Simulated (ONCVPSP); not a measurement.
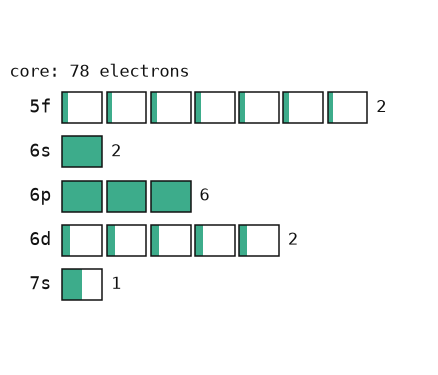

Figure 1. The valence shells of the reference configuration: a box for each of the 2l + 1 orbitals, shaded by the share of the shell that is filled, with the electron count at the right.

## Pa: pseudopotential generation

Protactinium (Pa, Z = 91), core [Xe] 4f14 5d10, reference valence 5f2 6s2 6p6 6d2 7s1, valence charge 13. Level asked for: ONCV potential, PBEsol, non-relativistic, made with ONCVPSP 4.0.1.

### Input file
```
# ATOM AND REFERENCE CONFIGURATION
# atsym  z   nc   nv     iexc    psfile
  Pa 91.00   13    5  -116133      upf
#
#   n    l    f
    1    0    2.00
    2    0    2.00
    2    1    6.00
    3    0    2.00
    3    1    6.00
    3    2   10.00
    4    0    2.00
    4    1    6.00
    4    2   10.00
    4    3   14.00
    5    0    2.00
    5    1    6.00
    5    2   10.00
    5    3    2.00
    6    0    2.00
    6    1    6.00
    6    2    2.00
    7    0    1.00
#
# PSEUDOPOTENTIAL AND OPTIMIZATION
# lmax
    3
#
#   l,   rc,      ep,       ncon, nbas, qcut
    0    2.55    0.00    3    6    6.10
    1    2.85    0.00    5    8    3.70
    2    4.00    0.00    3    8    4.50
    3    2.00    0.00    4    8    7.70
#
# LOCAL POTENTIAL
# lloc, lpopt,  rc(5),   dvloc0
    4    5    1.40    0.00
#
# VANDERBILT-KLEINMAN-BYLANDER PROJECTORs
# l, nproj, debl
    0    2    1.10
    1    2    1.20
    2    2    3.50
    3    2    1.00
#
# MODEL CORE CHARGE
# icmod, fcfact, rcfact
    0    0.00    0.00
#
# LOG DERIVATIVE ANALYSIS
# epsh1, epsh2, depsh
   -3.00    5.00    0.02
#
# OUTPUT GRID
# rlmax, drl
    6.00    0.01
#
# TEST CONFIGURATIONS
# ncnf
    4
# nvcnf
#   n    l    f
    5
    5    3    2.00
    6    0    2.00
    6    1    6.00
    6    2    1.00
    7    0    2.00
#
    5
    5    3    2.00
    6    0    2.00
    6    1    6.00
    6    2    1.00
    7    0    1.00
#
    5
    5    3    2.00
    6    0    2.00
    6    1    6.00
    6    2    1.00
    7    0    0.00
#
    5
    5    3    3.00
    6    0    2.00
    6    1    6.00
    6    2    0.00
    7    0    2.00
#
```

The log's header says scalar-relativistic, as this program prints it for non-relativistic runs too.

Launched with:
```bash
oncvpspnr.x < Pa.dat > Pa.out
```

### Log (extracts)
```
ONCVPSP  (Optimized Norm-Conservinng Vanderbilt PSeudopotential)
scalar-relativistic version 4.0.1

#   n    l    f        energy (Ha)
    1    0    2.00    -3.6074866E+03
    2    0    2.00    -6.2395501E+02
    2    1    6.00    -6.0344699E+02
    3    0    2.00    -1.5643107E+02
    3    1    6.00    -1.4642087E+02
    3    2   10.00    -1.2770506E+02
    4    0    2.00    -3.9023365E+01
    4    1    6.00    -3.4428612E+01
    4    2   10.00    -2.5866598E+01
    4    3   14.00    -1.4029007E+01
    5    0    2.00    -8.4000256E+00
    5    1    6.00    -6.6433485E+00
    5    2   10.00    -3.5901119E+00
    5    3    2.00    -2.4589539E-01
    6    0    2.00    -1.2177483E+00
    6    1    6.00    -7.3511297E-01
    6    2    2.00    -9.5831250E-02
    7    0    1.00    -1.0208026E-01

Reference configufation results
  iterations    26
  all-electron total energy (Ha)   -2.50060045D+04

Begin loop to  construct optimized pseudo wave functions
and semi-local pseudopoentials for all angular momenta

Calculating optimized projector #   1

 for l=   0

    Fraction of norm inside rc  0.923325
    Optimizing pswf for qcut=   6.10 a_B^-1,  ecut=  18.58 Ha
    Residual kinetic energy error=  9.71D-08 Ha
 ERROR pspot:  first pseudo wave function has node,          program will stop
 ERROR pspot: try changing psp parameters for this l
```

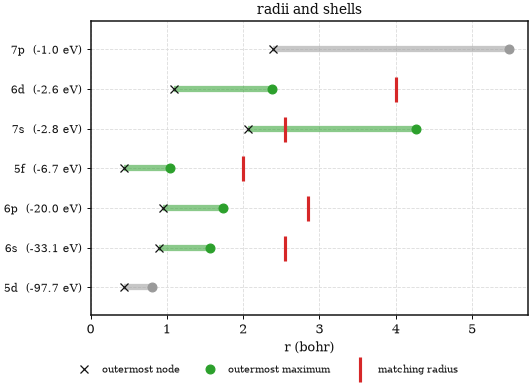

Figure 2. Outer shells of the all-electron reference atom: each bar runs from the outermost node (or the nucleus) to the outermost maximum of u(r); the tick is the radius chosen for the pseudo-wave. Shells without a tick have no pseudo-wave of their own. Levels, nodes and maxima are from ld1.x, non-relativistic.

- Radii against the shells: 6s: 2.55 bohr, outside the maximum; 6p: 2.85 bohr, outside the maximum; 5f: 2.00 bohr, outside the maximum; 7s: 2.55 bohr, between node and maximum; 6d: 4.00 bohr, outside the maximum.

### What the run reported

```tsv
quantity	value
outcome	ended with an error
hardware	1 CPU thread, shared host
```

### Diagnosis

The generator stopped with the message “ERROR pspot: first pseudo wave function has node, program will stop”. In words: the optimised pseudo-wave of the first projector has a node, so the radial equation cannot be inverted for a potential. It was at work on the s channel when it stopped.

The ONCVPSP run behind this lasted 0.34 s of wall time on one thread (processor not recorded).
